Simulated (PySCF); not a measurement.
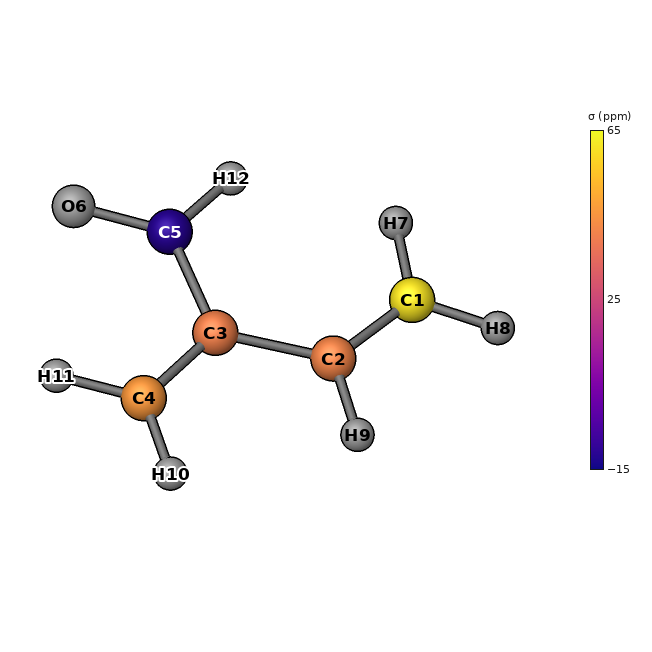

Atoms are coloured by their isotropic NMR shieldings (C only, the others grey). The computed structure is the end point of a PBE0-D3(BJ)/def2-SVP optimisation. No frequency run is at hand to confirm it as a minimum. Properties computed with GIAO PBE0/pcSseg-1 NMR shielding, non-relativistic, IEF-PCM water (PySCF 2.14.0).

Give the isotropic NMR shieldings of the C atoms atom by atom.

```tsv
atom	σ (ppm)
C1	61.2
C2	41.3
C3	40.6
C4	45.7
C5	−11.3
```

Timing: the PBE0/pcSseg-1 NMR shielding run behind this (12 atoms in its input) took 19 s (wall time) on one thread (processor not recorded).
